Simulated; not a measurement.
# Band structure of SnTe

A single layer of SnTe with a square cell, 3.2 Å from its lowest to its highest nuclei; a = 4.560 Å in the plane. The bands below were computed with PBE (a plane-wave cutoff of 420 eV and 6 × 6 × 1 k-points). Dots are the computed points. Zero is the top of the valence band.

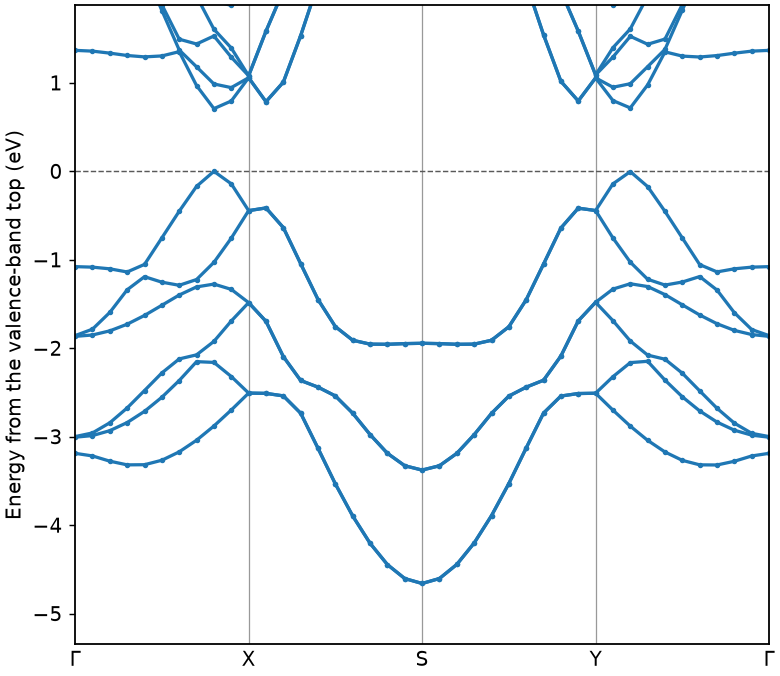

Both band edges lie between X and Γ (about 20 % of the way from X) on this path. The gap is 0.71 eV and direct on this path, to within 0.01 eV. Another maximum, between Y and Γ (about 20 % of the way from Y), lies only 3 meV lower. Another minimum, between Y and Γ (about 20 % of the way from Y), lies only 8 meV higher. The uppermost set of filled bands, six in number, spans 4.7 eV on these lines. Spin–orbit coupling is left out.

Run time: 11 s on 1 × NVIDIA H100 80GB HBM3 (shared by up to 6 runs) with 3 threads of AMD EPYC 7R13 (Zen 3), shared host (SCF and bands, PBE, SnTe, 4 atoms, k-mesh 6×6×1, cutoff 420 eV).
